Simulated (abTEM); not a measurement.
# MgF₂ seen along [001] in a scanning transmission electron microscope

MgF₂ (space group P4₂/mnm, No. 136), with a = 4.672 Å and c = 3.075 Å. Multislice simulation (abTEM) with 200 keV electrons focused to a probe of 25 mrad half-angle, through 31 Å of crystal along [001], with the atoms at rest. The potential is that of free atoms plus the change by bonding from a PBE density from GPAW (a 550 eV cutoff and 4 × 4 × 6 k-points). The annular bright-field detector collects from 12 to 25 mrad.

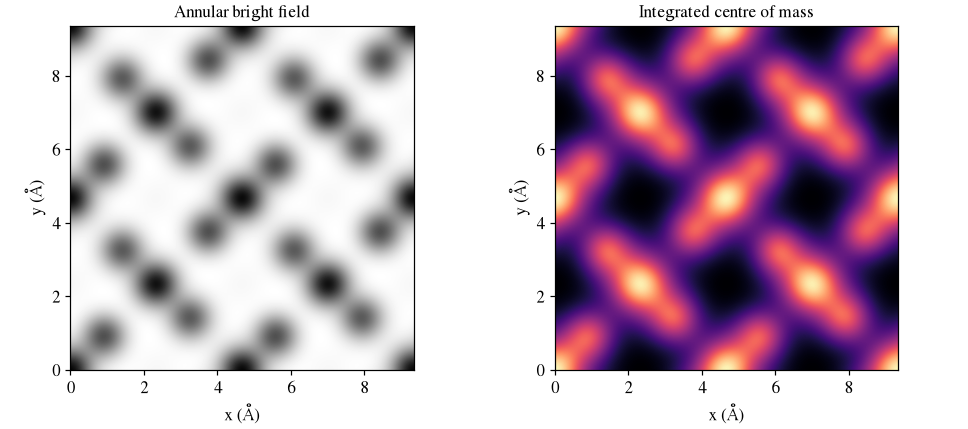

In the annular bright field atoms are dark: the Mg column lies about 12 % under the open gap and F about 8 %. The integrated centre-of-mass signal is built from the deflection of the beam and is bright on the atoms; here the Mg column is the brightest and F the faintest of the columns.

Measured cost: 31 s on 1 thread of Arm Neoverse V1, shared host (abTEM, STEM image, MgF2).
